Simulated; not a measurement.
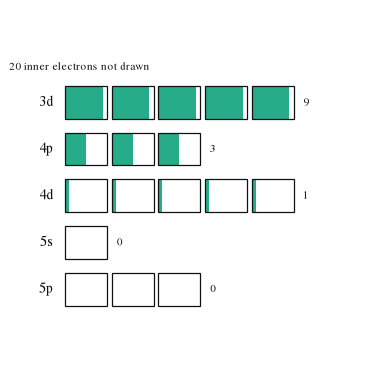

**Figure 1.** The outer shells as the input fills them: a box for each of the 2l + 1 orbitals, shaded by the share of the shell that is filled, with the electron count at the right.

**Atomic calculation for Se⁺**

- system: the Se⁺ ion in the configuration [Ar] 3d9 4s2 4p3 4d1 (high spin).
- method: scalar-relativistic Kohn-Sham, exchange-only LDA, spin-polarised, spherical densities, point nucleus (the in-house radial solver)

### The input
```
Z 34
configuration [Ar] 3d9 4s2 4p3 4d1 5s0 5p0
relativity scalar-relativistic
functional lda,
spin polarised
nucleus point
c 137.035999084
```

Energies in input and log are in hartree, lengths in bohr.

Hardware: 1 CPU thread, shared host.

### The program's output
```
1s      1   1.0000        -459.75083786
2s      1   1.0000         -60.04040368
2p      1   3.0000         -52.98404397
3s      1   1.0000          -8.77473471
3p      1   3.0000          -6.56347524
3d      1   5.0000          -2.90447105
4s      1   1.0000          -1.21088966
4p      1   3.0000          -0.74397227
4d      1   1.0000          -0.19715530
5s      1   0.0000          -0.24600098
5p      1   0.0000          -0.15886343
1s      2   1.0000        -459.74142364
2s      2   1.0000         -59.99346196
2p      2   3.0000         -52.94425630
3s      2   1.0000          -8.70042878
3p      2   3.0000          -6.48809378
3d      2   4.0000          -2.82291738
4s      2   1.0000          -1.05607896
4p      2   0.0000          -0.58600800
4d      2   0.0000          -0.08592338
5s      2   0.0000          -0.15880482
5p      2   0.0000          -0.09696908
Etot -2421.0772893244425
Ekin 2471.9884272914774
Encl -5815.9603018639555
Eh 1003.4921953705983
Exc -80.59761012256286
err 9.484286967232038e-10
it 14
```

### Orbitals

```
orbital  occupation  energy (eV)  ⟨r⟩ (bohr)  outer maximum (bohr)
  1s up           1     −12510.5     0.04414                0.0288
1s down           1     −12510.2     0.04414                0.0288
  2s up           1      −1633.8      0.1963                 0.165
2s down           1      −1632.5      0.1962                 0.165
  2p up           3      −1441.8      0.1713                 0.132
2p down           3      −1440.7      0.1712                 0.132
  3s up           1     −238.773      0.5706                 0.501
3s down           1     −236.751      0.5708                 0.501
  3p up           3     −178.601      0.5835                 0.498
3p down           3     −176.550      0.5835                 0.498
  3d up           5      −79.035      0.6091                 0.445
3d down           4      −76.815      0.6076                 0.446
  4s up           1      −32.950       1.645                  1.43
4s down           1      −28.737       1.637                  1.42
  4p up           3      −20.245       1.935                  1.63
4p down           0      −15.946       1.953                  1.62
  5s up           0       −6.694       4.462                  3.98
  4d up           1       −5.365       3.463                  2.66
  5p up           0       −4.323       5.601                  4.98
5s down           0       −4.321       5.115                  4.33
5p down           0       −2.639       7.088                  5.97
4d down           0       −2.338       5.127                  3.36
```

### Slater integrals of the outer shells (hartree)

| integral | value |
| --- | --- |
| F0(4d,4d) | 0.2624 |
| F2(4d,4d) | 0.1297 |
| F4(4d,4d) | 0.0832 |
| F0(4d,4p) | 0.3232 |
| F2(4d,4p) | 0.1362 |
| G1(4d,4p) | 0.1526 |
| G3(4d,4p) | 0.0913 |
| F0(4d,4s) | 0.3335 |

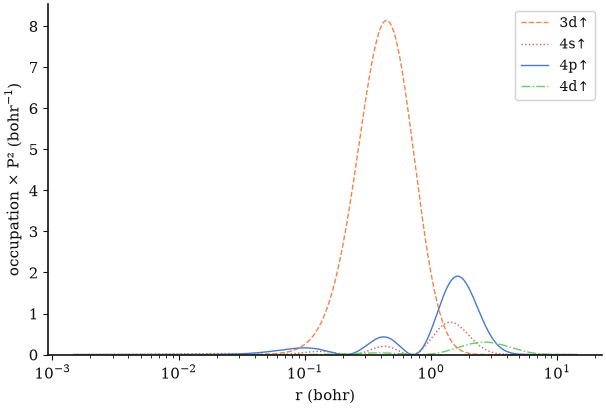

**Figure 2.** The radial probability densities P² of 4s up, 3d up, 4p up and 4d up, each times its occupation. 3d up: outer maximum at 0.445 bohr, ⟨r⟩ = 0.609 bohr, 0 nodes, eigenvalue −79.0 eV; 4s up: outer maximum at 1.43 bohr, ⟨r⟩ = 1.64 bohr, 3 nodes, eigenvalue −32.9 eV; 4p up: outer maximum at 1.63 bohr, ⟨r⟩ = 1.93 bohr, 2 nodes, eigenvalue −20.2 eV; 4d up: outer maximum at 2.66 bohr, ⟨r⟩ = 3.46 bohr, 1 node, eigenvalue −5.36 eV.

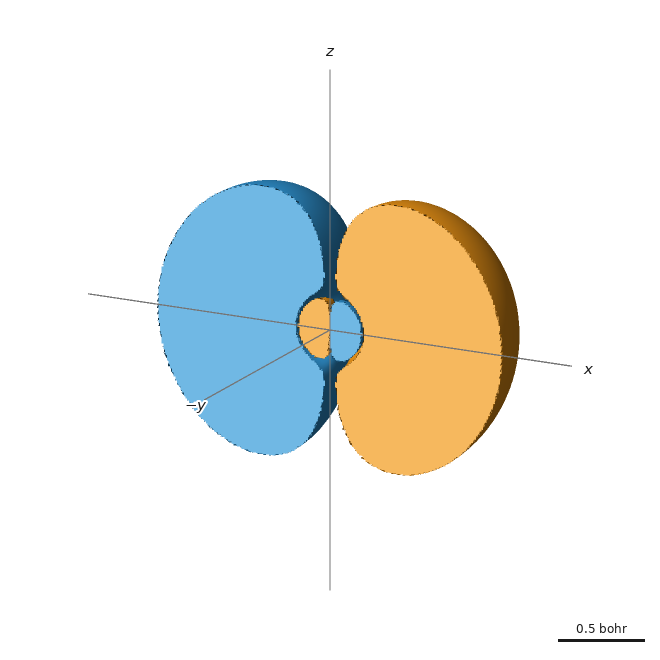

**Figure 3.** The 3p(x) orbital of down spin. The radial function comes from the spherical calculation and is multiplied by a real spherical harmonic; the overall sign is chosen so that the largest lobe of P(r) is positive; at the scalar-relativistic level it is the large component. The surface of constant |ψ| that holds about 95 % of the electron is drawn, orange where ψ is positive and blue where it is negative, with the half in front of the xz plane cut away and the cut face painted. It has the nodal plane yz and 1 radial node, at r = 0.214 bohr. The outermost maximum of P² lies at 0.498 bohr, ⟨r⟩ = 0.583 bohr, 90 % of the charge lies within 0.891 bohr, and the eigenvalue is −176.6 eV, with 3 electrons in the shell for this spin.

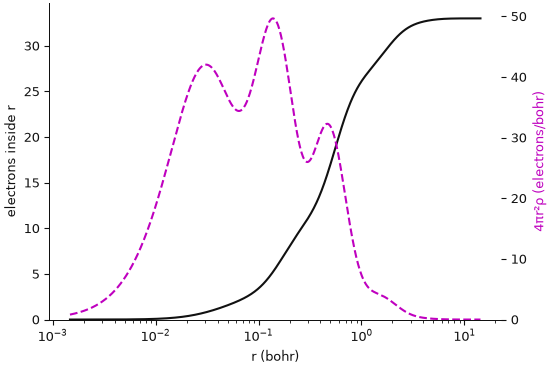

**Figure 4.** The number of electrons inside radius r (solid) and the radial density 4πr²ρ (dashed). The count levels off at 33 electrons. Half of them lie within 0.484 bohr, 90 % within 1.77 bohr and 99 % within 4.07 bohr. The radial density has minima at 0.0642 and 0.298 bohr, where the count stands at 2.1 and 11.0; these part the shells that the density resolves.

### Summary

- outcome: converged
- total energy: −2421.0773 hartree
- kinetic energy: 2471.9884 hartree
- electron–nucleus energy: −5815.9603 hartree
- Hartree energy: 1003.4922 hartree
- exchange–correlation energy: −80.597610 hartree
- radius at density 0.001 e/bohr³: 4.27 bohr
- SCF iterations: 14

Cost: the run behind this needed 0.26 s (wall time) on one thread (processor not recorded).
